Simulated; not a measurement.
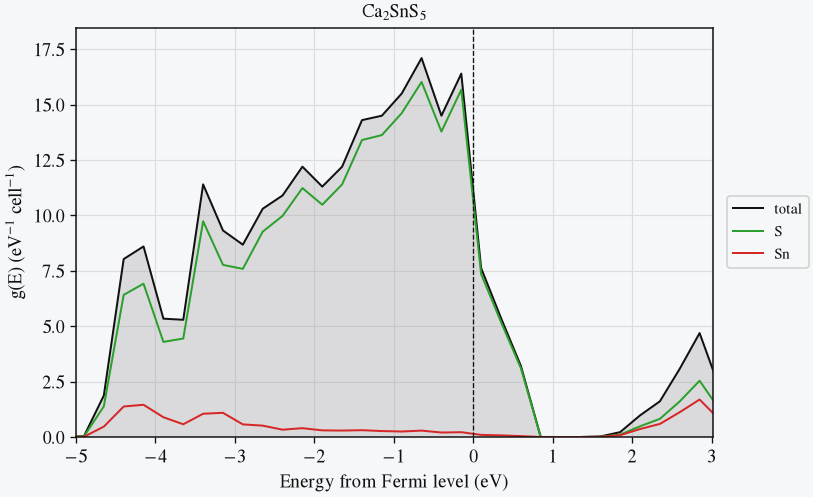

Source: calculation with the program.

Density of states. Energies are counted from the Fermi level. The partial curves are projected on Löwdin-orthogonalised atomic shells.

Input of the run:

```
crystal:
  lattice:
    - [7.670516, 0.0, 0.0]
    - [0.0, 11.071376, 0.0]
    - [0.0, 0.0, 3.87587]
  atoms:
    - { symbol: Ca, position: [0.43909, 0.16988, 0.5] }
    - { symbol: Ca, position: [0.56091, 0.83012, 0.5] }
    - { symbol: Ca, position: [0.93909, 0.33012, 0.5] }
    - { symbol: Ca, position: [0.06091, 0.66988, 0.5] }
    - { symbol: Sn, position: [0.0, 0.0, 0.0] }
    - { symbol: Sn, position: [0.5, 0.5, 0.0] }
    - { symbol: S, position: [0.8162, 0.0772, 0.5] }
    - { symbol: S, position: [0.1838, 0.9228, 0.5] }
    - { symbol: S, position: [0.3162, 0.4228, 0.5] }
    - { symbol: S, position: [0.6838, 0.5772, 0.5] }
    - { symbol: S, position: [0.1544, 0.20048, 0.0] }
    - { symbol: S, position: [0.8456, 0.79952, 0.0] }
    - { symbol: S, position: [0.6544, 0.29952, 0.0] }
    - { symbol: S, position: [0.3456, 0.70048, 0.0] }
    - { symbol: S, position: [0.5, 0.0, 0.0] }
    - { symbol: S, position: [0.0, 0.5, 0.0] }
  symmetry: { tolerance: 0.0003 }
kpoints:
  mp_grid: { grid: [5, 3, 9], shift: [0, 0, 0] }
magnetization:
  spin_polarized: false
scf:
  occupations: { method: fermi_dirac, width: 0.0415 }
  lower_state_search: "off"
  max_iter: 200
hamiltonian:
  pseudopotentials: { kind: paw }
  xc: r2scan
basis:
  ecutwfc: 500
  fft_grid_basis: typed
output:
  forces: true
  stress: true
  eigenvalues: true
  bader: true
  populations: true
  elf: true
  write_potential: true
  volumetric_format: npy
  dos:
    e_range: [-12, 8]
    de: 0.05
    projected: { site_lists: { Ca: [Ca], S: [S], Sn: [Sn] } }
checkpoint:
  read: saved_state
```

> Metal or insulator, and how many states lie at the Fermi level?

It is a metal. The density of states at the Fermi level isn't well fixed here: it changes fast, and within 0.3 eV it runs from 5.8 to 16 per eV and cell.

> What carries the states at the Fermi level?

By projected weight, the states within 0.3 eV of the Fermi level are S almost alone.

The structure was built from a prototype or by substitution, so it need not be a known phase. The atoms aren't at rest in this cell (largest force 0.7 eV/Å), so the relaxed material can differ.

Timing: the run behind this (16 atoms in its input) took 2.7 min (wall time) on one thread (processor not recorded). The program was a development build.
